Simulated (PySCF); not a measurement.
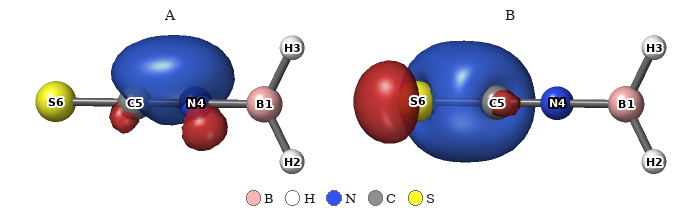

Figure 1: BH2(NCS) (CH2BNS). Foster–Boys orbitals, occupied; each surface holds about 80 % of the orbital's density. Energies are diagonal elements of the Fock matrix.

Computed with PySCF, BLYP/6-311G**, geometry: GFN2-xTB. No frequency check shows the geometry to be a minimum. GFN2-xTB bond lengths at metals and heavier atoms can be off by up to 0.1 Å and shapes distorted, which carries into these values.

> Name the orbitals, with their atomic make-up and energies.

By panel:
- A: bent (banana) bond N4–C5 (N4 60 %, C5 38 %; −15.2 eV)
- B: bent (banana) bond S6–C5 (S6 57 %, C5 42 %; −13.1 eV)

The PySCF run behind this (6 atoms in its input) took 8 s of wall time on one thread of Intel Xeon Platinum 8488C (Sapphire Rapids). The host was shared with other jobs, which can slow a run.
